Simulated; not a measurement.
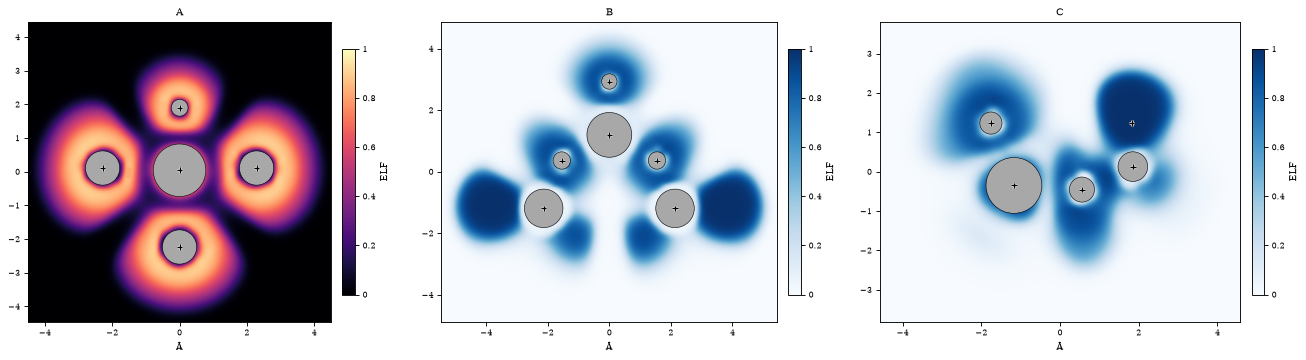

The electron localisation function of 3 systems, each on a plane through atoms (crosses mark nuclei in the plane; grey discs cover the cores).

These are results of isolated molecule in a Gaussian basis; Kohn-Sham density functional theory, functional PBE0, not measurements.

System 1: Cl4F2W, the plane of atoms Cl2, W7 and Cl3. Geometry: PBE0-D4/def2-SVP; core potentials replace the inner electrons of W.

```xyz
7

Cl   -0.0028   -2.2790   -0.3270
Cl    1.6103    0.2931   -1.5601
Cl   -0.2497    2.2466    0.3006
Cl    1.4703   -0.1666    1.6992
F    -1.3141    0.1041   -1.3470
F    -1.4235   -0.2548    1.1969
W    -0.0291   -0.0115   -0.0084
```

System 2: CH7MoN3O (SMILES C[N]=[Mo]([NH2])([NH2])=[O]), the plane of atoms C1, N3 and Mo2. Geometry: PBE0-D4/def2-SVP; core potentials replace the inner electrons of Mo.

```tsv
atom	x (Å)	y (Å)	z (Å)
C	-1.2601	-1.5636	-1.2383
Mo	-0.0292	0.7923	0.2768
N	-0.3755	-0.6779	-0.5702
N	0.6528	0.2508	2.0111
N	1.3019	1.7124	-0.7945
O	-1.3755	1.7908	0.4853
H	-1.2837	-2.5404	-0.7241
H	-0.9098	-1.7478	-2.2691
H	-2.2926	-1.1744	-1.2885
H	0.6511	0.8651	2.8203
H	0.9904	-0.6740	2.2542
H	1.8637	1.2964	-1.5291
H	1.4721	2.7114	-0.7237
```

System 3: FGaH6O2Si2 (SMILES [F][Ga]([O][SiH3])[O][SiH3]), the plane of atoms Ga2, O3 and Si5. Geometry: PBE0-D4/def2-SVP.

```xyz
12

F    -0.0830   -1.9933    2.3357
Ga   -0.0964   -0.2693    2.1582
O     1.3198    0.5089    1.4696
O    -1.5256    0.6108    2.6760
Si    1.8500    2.0371    1.0854
Si   -2.0856    2.1752    2.7303
H     1.3991    3.0250    2.1160
H     1.3102    2.4562   -0.2429
H     3.3391    2.0232    1.0365
H    -3.5745    2.1440    2.7791
H    -1.5605    2.8736    3.9418
H    -1.6476    2.9332    1.5158
```

Question: Which map belongs to which system?

Answer: Panel A is system 1, Cl4F2W: the plane holds Cl, F and W. W–F (1.86 Å): the ELF peaks at about 0.80 in the valence shell of F, 0.5 Å from its nucleus, and drops to about 0.20 between the two atoms. Panel B is system 3, FGaH6O2Si2: the plane holds F, Ga, O and Si. Si–O (1.66 Å): the ELF peaks at about 0.85 between the atoms (a polar covalent bond). Panel C is system 2, CH7MoN3O: the plane holds C, Mo, N, O and H. C–N (1.42 Å): the ELF peaks at about 0.95 between the atoms: a shared electron pair.

Timing: 3 timed runs behind this (inputs of 7 to 13 atoms) needed 6.3 to 15 s of wall time each, on 2 threads of various Arm Neoverse and Intel Xeon processors. Launch command: `dft run input.yaml --threads 2 --pin off --max-ram 6090MiB --events-out events.jsonl --progress --plain --runs-dir runs`. The hosts were shared with other jobs. The program was a development build.
